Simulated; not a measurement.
Molecular dynamics of CH6AlF (part 1 of 5)

CH6AlF, computed with RHF/def2-SVP.

It belongs to a series of runs on one base structure; here: dynamics from the highest image of the converged band. Figures and captions count atoms from 1; the log counts them from 0 in places.

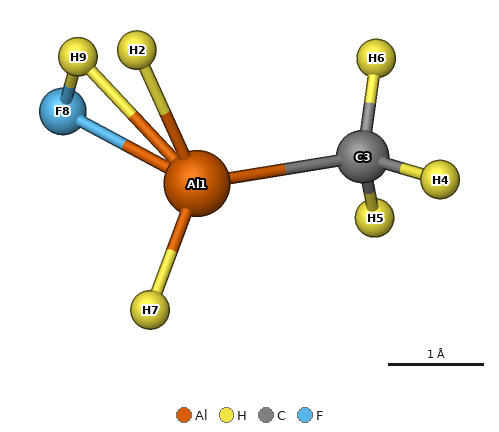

**Figure 1.** The starting structure (ball-and-stick view, seen at a tilt; atoms are numbered from 1 in the order of the input). Sticks mark near contacts.

**Input**
```yaml
crystal:
  periodic: [false, false, false]
  atoms:
    - { symbol: Al, position_ang: [0.017503, 0.222131, -0.025404] }
    - { symbol: H, position_ang: [0.130937, 0.034434, 1.702895] }
    - { symbol: C, position_ang: [1.715491, -0.016693, -0.967934] }
    - { symbol: H, position_ang: [1.859963, -1.061863, -1.260894] }
    - { symbol: H, position_ang: [1.744498, 0.576695, -1.887197] }
    - { symbol: H, position_ang: [2.575903, 0.276116, -0.359705] }
    - { symbol: H, position_ang: [-1.401943, -0.192501, -0.559006] }
    - { symbol: F, position_ang: [-0.090164, 1.923026, 0.818688] }
    - { symbol: H, position_ang: [0.020512, 1.136756, 1.564757] }
basis:
  gaussian: { orbitals: def2-SVP }
hamiltonian:
  xc: hf
md:
  timestep: 0.5
  n_steps: 200
  ensemble: nve
  temperature: 300.0
  initial_velocities: maxwell_boltzmann
  seed: 7639
```

Machine: 1 thread of Arm Neoverse N1, 24 GiB of memory available, shared host.

Launch command:
```bash
dft run input.yaml --threads 1 --pin off --max-ram 2048MiB --backend cpu --events-out ev --progress --plain --runs-dir out
```

**Output**
```
Engine: dft, aarch64-unknown-linux-gnu
Functional definition: HF
  exchange = exact_x
  correlation = 0
803 factors; integrals over basis functions are off by at most 3.7e-4 eV
mean field evaluation 1: about -10406.2860 eV, gradient 3.0e1 eV
mean field evaluation 2: about -10406.3199 eV, gradient 3.0e1 eV
mean field evaluation 4: about -10408.5501 eV, gradient 2.7e0 eV
mean field evaluation 8: about -10408.5775 eV, gradient 1.1e-4 eV
mean field -10408.57747189 eV, -382.5081669047 hartree, gradient 1.6e-5 eV, S^2 0.000000; 0 other end points of the search recorded, 0 dependent functions left out
the calculation of the forces begins
reference -10408.57747189 eV, -382.5081669047 hartree; 17, 17 occupied and 59, 59 virtual orbitals, 803 factors
md step     0: t =     0.00 fs  T =   300.0 K  F+E_penalty+E_count = -10408.57747189 eV  E_kin = 0.271446 eV  conserved = -10408.30602589 eV  (30 SCF iters)
these checks for a lower state are left out or cut short: starts, cluster_reference, orbital_swaps, neighbouring_geometries, increment
803 factors; integrals over basis functions are off by at most 3.8e-4 eV
mean field evaluation 16: about -10408.5730 eV, gradient 2.3e-3 eV
mean field -10408.57303851 eV, -382.5080039809 hartree, gradient 2.5e-5 eV, S^2 0.000000; 0 other end points of the search recorded, 0 dependent functions left out
the calculation of the forces begins
reference -10408.57303851 eV, -382.5080039809 hartree; 17, 17 occupied and 59, 59 virtual orbitals, 803 factors
md step     1: t =     0.50 fs  T =   295.2 K  F+E_penalty+E_count = -10408.57303851 eV  E_kin = 0.267089 eV  conserved = -10408.30594933 eV  (33 SCF iters)
[... from here on the SCF iterations and repeated set-up lines of each step are left out, up to the last step ...]
md step     2: t =     1.00 fs  T =   282.9 K  F+E_penalty+E_count = -10408.56169183 eV  E_kin = 0.255956 eV  conserved = -10408.30573546 eV  (33 SCF iters)
md step     3: t =     1.50 fs  T =   266.8 K  F+E_penalty+E_count = -10408.54683439 eV  E_kin = 0.241390 eV  conserved = -10408.30544477 eV  (32 SCF iters)
md step     4: t =     2.00 fs  T =   251.9 K  F+E_penalty+E_count = -10408.53310559 eV  E_kin = 0.227961 eV  conserved = -10408.30514476 eV  (33 SCF iters)
md step     5: t =     2.50 fs  T =   243.6 K  F+E_penalty+E_count = -10408.52531358 eV  E_kin = 0.220421 eV  conserved = -10408.30489242 eV  (33 SCF iters)
md step     6: t =     3.00 fs  T =   246.3 K  F+E_penalty+E_count = -10408.52753500 eV  E_kin = 0.222813 eV  conserved = -10408.30472215 eV  (31 SCF iters)
md step     7: t =     3.50 fs  T =   262.9 K  F+E_penalty+E_count = -10408.54256786 eV  E_kin = 0.237920 eV  conserved = -10408.30464777 eV  (31 SCF iters)
md step     8: t =     4.00 fs  T =   295.1 K  F+E_penalty+E_count = -10408.57173094 eV  E_kin = 0.267055 eV  conserved = -10408.30467613 eV  (32 SCF iters)
md step     9: t =     4.50 fs  T =   342.6 K  F+E_penalty+E_count = -10408.61482181 eV  E_kin = 0.309995 eV  conserved = -10408.30482677 eV  (31 SCF iters)
md step    10: t =     5.00 fs  T =   403.2 K  F+E_penalty+E_count = -10408.66994844 eV  E_kin = 0.364801 eV  conserved = -10408.30514704 eV  (31 SCF iters)
md step    11: t =     5.50 fs  T =   472.3 K  F+E_penalty+E_count = -10408.73305025 eV  E_kin = 0.427360 eV  conserved = -10408.30569054 eV  (32 SCF iters)
md step    12: t =     6.00 fs  T =   542.7 K  F+E_penalty+E_count = -10408.79746405 eV  E_kin = 0.491049 eV  conserved = -10408.30641534 eV  (30 SCF iters)
md step    13: t =     6.50 fs  T =   605.7 K  F+E_penalty+E_count = -10408.85502238 eV  E_kin = 0.548026 eV  conserved = -10408.30699629 eV  (30 SCF iters)
md step    14: t =     7.00 fs  T =   656.9 K  F+E_penalty+E_count = -10408.90112144 eV  E_kin = 0.594348 eV  conserved = -10408.30677320 eV  (30 SCF iters)
md step    15: t =     7.50 fs  T =   705.4 K  F+E_penalty+E_count = -10408.94362004 eV  E_kin = 0.638250 eV  conserved = -10408.30537009 eV  (31 SCF iters)
md step    16: t =     8.00 fs  T =   776.1 K  F+E_penalty+E_count = -10409.00604965 eV  E_kin = 0.702200 eV  conserved = -10408.30384967 eV  (30 SCF iters)
md step    17: t =     8.50 fs  T =   891.4 K  F+E_penalty+E_count = -10409.11075711 eV  E_kin = 0.806556 eV  conserved = -10408.30420116 eV  (31 SCF iters)
md step    18: t =     9.00 fs  T =  1044.7 K  F+E_penalty+E_count = -10409.25179390 eV  E_kin = 0.945273 eV  conserved = -10408.30652050 eV  (30 SCF iters)
md step    19: t =     9.50 fs  T =  1199.9 K  F+E_penalty+E_count = -10409.39437311 eV  E_kin = 1.085702 eV  conserved = -10408.30867079 eV  (32 SCF iters)
md step    20: t =    10.00 fs  T =  1321.4 K  F+E_penalty+E_count = -10409.50478200 eV  E_kin = 1.195619 eV  conserved = -10408.30916302 eV  (30 SCF iters)
md step    21: t =    10.50 fs  T =  1397.9 K  F+E_penalty+E_count = -10409.57310016 eV  E_kin = 1.264867 eV  conserved = -10408.30823270 eV  (31 SCF iters)
md step    22: t =    11.00 fs  T =  1442.1 K  F+E_penalty+E_count = -10409.61162080 eV  E_kin = 1.304854 eV  conserved = -10408.30676691 eV  (31 SCF iters)
md step    23: t =    11.50 fs  T =  1477.2 K  F+E_penalty+E_count = -10409.64208622 eV  E_kin = 1.336625 eV  conserved = -10408.30546150 eV  (31 SCF iters)
md step    24: t =    12.00 fs  T =  1525.0 K  F+E_penalty+E_count = -10409.68455020 eV  E_kin = 1.379841 eV  conserved = -10408.30470930 eV  (30 SCF iters)
md step    25: t =    12.50 fs  T =  1598.0 K  F+E_penalty+E_count = -10409.75064448 eV  E_kin = 1.445916 eV  conserved = -10408.30472873 eV  (31 SCF iters)
md step    26: t =    13.00 fs  T =  1695.6 K  F+E_penalty+E_count = -10409.83986045 eV  E_kin = 1.534236 eV  conserved = -10408.30562413 eV  (31 SCF iters)
md step    27: t =    13.50 fs  T =  1802.4 K  F+E_penalty+E_count = -10409.93814146 eV  E_kin = 1.630866 eV  conserved = -10408.30727571 eV  (31 SCF iters)
md step    28: t =    14.00 fs  T =  1891.6 K  F+E_penalty+E_count = -10410.02058526 eV  E_kin = 1.711550 eV  conserved = -10408.30903519 eV  (30 SCF iters)
md step    29: t =    14.50 fs  T =  1937.4 K  F+E_penalty+E_count = -10410.06254657 eV  E_kin = 1.753041 eV  conserved = -10408.30950569 eV  (30 SCF iters)
md step    30: t =    15.00 fs  T =  1937.7 K  F+E_penalty+E_count = -10410.06072111 eV  E_kin = 1.753277 eV  conserved = -10408.30744461 eV  (31 SCF iters)
md step    31: t =    15.50 fs  T =  1927.7 K  F+E_penalty+E_count = -10410.04848605 eV  E_kin = 1.744214 eV  conserved = -10408.30427198 eV  (30 SCF iters)
md step    32: t =    16.00 fs  T =  1954.2 K  F+E_penalty+E_count = -10410.07206639 eV  E_kin = 1.768173 eV  conserved = -10408.30389382 eV  (31 SCF iters)
md step    33: t =    16.50 fs  T =  2022.4 K  F+E_penalty+E_count = -10410.13672622 eV  E_kin = 1.829903 eV  conserved = -10408.30682290 eV  (31 SCF iters)
md step    34: t =    17.00 fs  T =  2089.6 K  F+E_penalty+E_count = -10410.20001060 eV  E_kin = 1.890733 eV  conserved = -10408.30927726 eV  (31 SCF iters)
md step    35: t =    17.50 fs  T =  2115.3 K  F+E_penalty+E_count = -10410.22319499 eV  E_kin = 1.913998 eV  conserved = -10408.30919668 eV  (30 SCF iters)
md step    36: t =    18.00 fs  T =  2095.5 K  F+E_penalty+E_count = -10410.20364051 eV  E_kin = 1.896088 eV  conserved = -10408.30755289 eV  (31 SCF iters)
md step    37: t =    18.50 fs  T =  2053.6 K  F+E_penalty+E_count = -10410.16400642 eV  E_kin = 1.858178 eV  conserved = -10408.30582859 eV  (30 SCF iters)
md step    38: t =    19.00 fs  T =  2017.5 K  F+E_penalty+E_count = -10410.13030594 eV  E_kin = 1.825516 eV  conserved = -10408.30478953 eV  (30 SCF iters)
md step    39: t =    19.50 fs  T =  2005.2 K  F+E_penalty+E_count = -10410.11894361 eV  E_kin = 1.814322 eV  conserved = -10408.30462179 eV  (30 SCF iters)
md step    40: t =    20.00 fs  T =  2019.7 K  F+E_penalty+E_count = -10410.13274919 eV  E_kin = 1.827462 eV  conserved = -10408.30528702 eV  (33 SCF iters)
md step    41: t =    20.50 fs  T =  2049.6 K  F+E_penalty+E_count = -10410.16122800 eV  E_kin = 1.854562 eV  conserved = -10408.30666587 eV  (30 SCF iters)
md step    42: t =    21.00 fs  T =  2071.7 K  F+E_penalty+E_count = -10410.18290836 eV  E_kin = 1.874489 eV  conserved = -10408.30841920 eV  (31 SCF iters)
md step    43: t =    21.50 fs  T =  2058.1 K  F+E_penalty+E_count = -10410.17181084 eV  E_kin = 1.862175 eV  conserved = -10408.30963610 eV  (30 SCF iters)
md step    44: t =    22.00 fs  T =  1993.4 K  F+E_penalty+E_count = -10410.11252162 eV  E_kin = 1.803687 eV  conserved = -10408.30883476 eV  (31 SCF iters)
md step    45: t =    22.50 fs  T =  1896.2 K  F+E_penalty+E_count = -10410.02134995 eV  E_kin = 1.715761 eV  conserved = -10408.30558854 eV  (31 SCF iters)
md step    46: t =    23.00 fs  T =  1818.7 K  F+E_penalty+E_count = -10409.94844168 eV  E_kin = 1.645609 eV  conserved = -10408.30283288 eV  (32 SCF iters)
md step    47: t =    23.50 fs  T =  1801.2 K  F+E_penalty+E_count = -10409.93377804 eV  E_kin = 1.629758 eV  conserved = -10408.30402024 eV  (32 SCF iters)
md step    48: t =    24.00 fs  T =  1827.1 K  F+E_penalty+E_count = -10409.96060162 eV  E_kin = 1.653190 eV  conserved = -10408.30741212 eV  (31 SCF iters)
md step    49: t =    24.50 fs  T =  1845.0 K  F+E_penalty+E_count = -10409.97847862 eV  E_kin = 1.669357 eV  conserved = -10408.30912211 eV  (31 SCF iters)
md step    50: t =    25.00 fs  T =  1823.4 K  F+E_penalty+E_count = -10409.95824315 eV  E_kin = 1.649831 eV  conserved = -10408.30841168 eV  (31 SCF iters)
md step    51: t =    25.50 fs  T =  1768.5 K  F+E_penalty+E_count = -10409.90690002 eV  E_kin = 1.600219 eV  conserved = -10408.30668132 eV  (30 SCF iters)
md step    52: t =    26.00 fs  T =  1706.6 K  F+E_penalty+E_count = -10409.84927329 eV  E_kin = 1.544132 eV  conserved = -10408.30514148 eV  (31 SCF iters)
md step    53: t =    26.50 fs  T =  1663.2 K  F+E_penalty+E_count = -10409.80916904 eV  E_kin = 1.504901 eV  conserved = -10408.30426825 eV  (31 SCF iters)
md step    54: t =    27.00 fs  T =  1653.7 K  F+E_penalty+E_count = -10409.80048571 eV  E_kin = 1.496297 eV  conserved = -10408.30418829 eV  (32 SCF iters)
md step    55: t =    27.50 fs  T =  1679.4 K  F+E_penalty+E_count = -10409.82449348 eV  E_kin = 1.519570 eV  conserved = -10408.30492360 eV  (31 SCF iters)
md step    56: t =    28.00 fs  T =  1727.5 K  F+E_penalty+E_count = -10409.86948370 eV  E_kin = 1.563086 eV  conserved = -10408.30639812 eV  (30 SCF iters)
md step    57: t =    28.50 fs  T =  1773.4 K  F+E_penalty+E_count = -10409.91277948 eV  E_kin = 1.604629 eV  conserved = -10408.30815074 eV  (30 SCF iters)
md step    58: t =    29.00 fs  T =  1790.7 K  F+E_penalty+E_count = -10409.92920716 eV  E_kin = 1.620227 eV  conserved = -10408.30897986 eV  (29 SCF iters)
md step    59: t =    29.50 fs  T =  1771.0 K  F+E_penalty+E_count = -10409.90989551 eV  E_kin = 1.602437 eV  conserved = -10408.30745849 eV  (30 SCF iters)
md step    60: t =    30.00 fs  T =  1742.6 K  F+E_penalty+E_count = -10409.88101344 eV  E_kin = 1.576711 eV  conserved = -10408.30430220 eV  (29 SCF iters)
md step    61: t =    30.50 fs  T =  1752.8 K  F+E_penalty+E_count = -10409.88929441 eV  E_kin = 1.585961 eV  conserved = -10408.30333371 eV  (31 SCF iters)
md step    62: t =    31.00 fs  T =  1814.8 K  F+E_penalty+E_count = -10409.94820256 eV  E_kin = 1.642071 eV  conserved = -10408.30613128 eV  (33 SCF iters)
md step    63: t =    31.50 fs  T =  1887.6 K  F+E_penalty+E_count = -10410.01714038 eV  E_kin = 1.707975 eV  conserved = -10408.30916586 eV  (29 SCF iters)
md step    64: t =    32.00 fs  T =  1922.5 K  F+E_penalty+E_count = -10410.04911514 eV  E_kin = 1.739503 eV  conserved = -10408.30961189 eV  (30 SCF iters)
md step    65: t =    32.50 fs  T =  1906.7 K  F+E_penalty+E_count = -10410.03324555 eV  E_kin = 1.725191 eV  conserved = -10408.30805482 eV  (30 SCF iters)
md step    66: t =    33.00 fs  T =  1861.3 K  F+E_penalty+E_count = -10409.99024783 eV  E_kin = 1.684157 eV  conserved = -10408.30609098 eV  (31 SCF iters)
md step    67: t =    33.50 fs  T =  1817.7 K  F+E_penalty+E_count = -10409.94941605 eV  E_kin = 1.644726 eV  conserved = -10408.30468995 eV  (32 SCF iters)
md step    68: t =    34.00 fs  T =  1799.7 K  F+E_penalty+E_count = -10409.93261236 eV  E_kin = 1.628433 eV  conserved = -10408.30417955 eV  (32 SCF iters)
md step    69: t =    34.50 fs  T =  1816.2 K  F+E_penalty+E_count = -10409.94795213 eV  E_kin = 1.643346 eV  conserved = -10408.30460631 eV  (32 SCF iters)
md step    70: t =    35.00 fs  T =  1859.7 K  F+E_penalty+E_count = -10409.98857107 eV  E_kin = 1.682672 eV  conserved = -10408.30589902 eV  (30 SCF iters)
md step    71: t =    35.50 fs  T =  1907.8 K  F+E_penalty+E_count = -10410.03402381 eV  E_kin = 1.726238 eV  conserved = -10408.30778567 eV  (33 SCF iters)
md step    72: t =    36.00 fs  T =  1930.1 K  F+E_penalty+E_count = -10410.05581413 eV  E_kin = 1.746399 eV  conserved = -10408.30941552 eV  (34 SCF iters)
md step    73: t =    36.50 fs  T =  1903.6 K  F+E_penalty+E_count = -10410.03167248 eV  E_kin = 1.722409 eV  conserved = -10408.30926374 eV  (34 SCF iters)
md step    74: t =    37.00 fs  T =  1836.4 K  F+E_penalty+E_count = -10409.96804005 eV  E_kin = 1.661596 eV  conserved = -10408.30644438 eV  (34 SCF iters)
md step    75: t =    37.50 fs  T =  1775.0 K  F+E_penalty+E_count = -10409.90930914 eV  E_kin = 1.606029 eV  conserved = -10408.30327978 eV  (35 SCF iters)
md step    76: t =    38.00 fs  T =  1766.0 K  F+E_penalty+E_count = -10409.90160490 eV  E_kin = 1.597945 eV  conserved = -10408.30366024 eV  (25 SCF iters)
md step    77: t =    38.50 fs  T =  1804.7 K  F+E_penalty+E_count = -10409.93974118 eV  E_kin = 1.632886 eV  conserved = -10408.30685516 eV  (35 SCF iters)
md step    78: t =    39.00 fs  T =  1843.3 K  F+E_penalty+E_count = -10409.97674607 eV  E_kin = 1.667850 eV  conserved = -10408.30889613 eV  (34 SCF iters)
md step    79: t =    39.50 fs  T =  1846.1 K  F+E_penalty+E_count = -10409.97893058 eV  E_kin = 1.670430 eV  conserved = -10408.30850057 eV  (35 SCF iters)
md step    80: t =    40.00 fs  T =  1814.0 K  F+E_penalty+E_count = -10409.94824301 eV  E_kin = 1.641314 eV  conserved = -10408.30692940 eV  (34 SCF iters)
md step    81: t =    40.50 fs  T =  1769.6 K  F+E_penalty+E_count = -10409.90662805 eV  E_kin = 1.601168 eV  conserved = -10408.30546001 eV  (35 SCF iters)
md step    82: t =    41.00 fs  T =  1737.2 K  F+E_penalty+E_count = -10409.87648263 eV  E_kin = 1.571860 eV  conserved = -10408.30462283 eV  (35 SCF iters)
md step    83: t =    41.50 fs  T =  1731.4 K  F+E_penalty+E_count = -10409.87111401 eV  E_kin = 1.566592 eV  conserved = -10408.30452223 eV  (34 SCF iters)
md step    84: t =    42.00 fs  T =  1753.9 K  F+E_penalty+E_count = -10409.89215282 eV  E_kin = 1.586988 eV  conserved = -10408.30516514 eV  (35 SCF iters)
md step    85: t =    42.50 fs  T =  1793.5 K  F+E_penalty+E_count = -10409.92932077 eV  E_kin = 1.622819 eV  conserved = -10408.30650227 eV  (34 SCF iters)
md step    86: t =    43.00 fs  T =  1827.7 K  F+E_penalty+E_count = -10409.96193286 eV  E_kin = 1.653763 eV  conserved = -10408.30817007 eV  (34 SCF iters)
md step    87: t =    43.50 fs  T =  1831.0 K  F+E_penalty+E_count = -10409.96585535 eV  E_kin = 1.656753 eV  conserved = -10408.30910249 eV  (34 SCF iters)
md step    88: t =    44.00 fs  T =  1793.4 K  F+E_penalty+E_count = -10409.93055420 eV  E_kin = 1.622739 eV  conserved = -10408.30781523 eV  (34 SCF iters)
md step    89: t =    44.50 fs  T =  1740.4 K  F+E_penalty+E_count = -10409.87928234 eV  E_kin = 1.574748 eV  conserved = -10408.30453447 eV  (34 SCF iters)
md step    90: t =    45.00 fs  T =  1722.6 K  F+E_penalty+E_count = -10409.86145984 eV  E_kin = 1.558610 eV  conserved = -10408.30284942 eV  (34 SCF iters)
md step    91: t =    45.50 fs  T =  1763.7 K  F+E_penalty+E_count = -10409.90105212 eV  E_kin = 1.595872 eV  conserved = -10408.30517981 eV  (35 SCF iters)
md step    92: t =    46.00 fs  T =  1830.1 K  F+E_penalty+E_count = -10409.96440611 eV  E_kin = 1.655873 eV  conserved = -10408.30853320 eV  (34 SCF iters)
md step    93: t =    46.50 fs  T =  1868.7 K  F+E_penalty+E_count = -10410.00040854 eV  E_kin = 1.690859 eV  conserved = -10408.30954949 eV  (34 SCF iters)
md step    94: t =    47.00 fs  T =  1858.2 K  F+E_penalty+E_count = -10409.98968190 eV  E_kin = 1.681352 eV  conserved = -10408.30832983 eV  (34 SCF iters)
md step    95: t =    47.50 fs  T =  1813.6 K  F+E_penalty+E_count = -10409.94742215 eV  E_kin = 1.641004 eV  conserved = -10408.30641811 eV  (35 SCF iters)
md step    96: t =    48.00 fs  T =  1764.9 K  F+E_penalty+E_count = -10409.90181484 eV  E_kin = 1.596940 eV  conserved = -10408.30487505 eV  (33 SCF iters)
md step    97: t =    48.50 fs  T =  1738.2 K  F+E_penalty+E_count = -10409.87683597 eV  E_kin = 1.572722 eV  conserved = -10408.30411356 eV  (35 SCF iters)
md step    98: t =    49.00 fs  T =  1746.5 K  F+E_penalty+E_count = -10409.88455866 eV  E_kin = 1.580297 eV  conserved = -10408.30426156 eV  (35 SCF iters)
md step    99: t =    49.50 fs  T =  1787.4 K  F+E_penalty+E_count = -10409.92260243 eV  E_kin = 1.617275 eV  conserved = -10408.30532754 eV  (34 SCF iters)
md step   100: t =    50.00 fs  T =  1842.3 K  F+E_penalty+E_count = -10409.97412483 eV  E_kin = 1.666993 eV  conserved = -10408.30713211 eV  (34 SCF iters)
md step   101: t =    50.50 fs  T =  1881.9 K  F+E_penalty+E_count = -10410.01172174 eV  E_kin = 1.702773 eV  conserved = -10408.30894907 eV  (33 SCF iters)
md step   102: t =    51.00 fs  T =  1879.5 K  F+E_penalty+E_count = -10410.00994053 eV  E_kin = 1.700644 eV  conserved = -10408.30929671 eV  (34 SCF iters)
md step   103: t =    51.50 fs  T =  1835.3 K  F+E_penalty+E_count = -10409.96761336 eV  E_kin = 1.660635 eV  conserved = -10408.30697833 eV  (33 SCF iters)
md step   104: t =    52.00 fs  T =  1788.7 K  F+E_penalty+E_count = -10409.92217242 eV  E_kin = 1.618460 eV  conserved = -10408.30371210 eV  (33 SCF iters)
md step   105: t =    52.50 fs  T =  1788.1 K  F+E_penalty+E_count = -10409.92143458 eV  E_kin = 1.617893 eV  conserved = -10408.30354191 eV  (35 SCF iters)
md step   106: t =    53.00 fs  T =  1836.1 K  F+E_penalty+E_count = -10409.96792241 eV  E_kin = 1.661296 eV  conserved = -10408.30662685 eV  (36 SCF iters)
md step   107: t =    53.50 fs  T =  1887.3 K  F+E_penalty+E_count = -10410.01666839 eV  E_kin = 1.707650 eV  conserved = -10408.30901793 eV  (35 SCF iters)
md step   108: t =    54.00 fs  T =  1901.4 K  F+E_penalty+E_count = -10410.02931194 eV  E_kin = 1.720450 eV  conserved = -10408.30886218 eV  (34 SCF iters)
md step   109: t =    54.50 fs  T =  1875.3 K  F+E_penalty+E_count = -10410.00403638 eV  E_kin = 1.696783 eV  conserved = -10408.30725300 eV  (34 SCF iters)
md step   110: t =    55.00 fs  T =  1831.8 K  F+E_penalty+E_count = -10409.96302377 eV  E_kin = 1.657420 eV  conserved = -10408.30560346 eV  (35 SCF iters)
md step   111: t =    55.50 fs  T =  1797.7 K  F+E_penalty+E_count = -10409.93122222 eV  E_kin = 1.626622 eV  conserved = -10408.30460058 eV  (36 SCF iters)
md step   112: t =    56.00 fs  T =  1790.5 K  F+E_penalty+E_count = -10409.92446178 eV  E_kin = 1.620041 eV  conserved = -10408.30442079 eV  (36 SCF iters)
md step   113: t =    56.50 fs  T =  1813.2 K  F+E_penalty+E_count = -10409.94566117 eV  E_kin = 1.640590 eV  conserved = -10408.30507158 eV  (35 SCF iters)
md step   114: t =    57.00 fs  T =  1854.5 K  F+E_penalty+E_count = -10409.98446787 eV  E_kin = 1.677991 eV  conserved = -10408.30647678 eV  (33 SCF iters)
```

Timing: the run behind this (9 atoms in its input) took 4.6 min (wall time) on one thread of Arm Neoverse N1. The machine was shared with other jobs. The program was a development build.
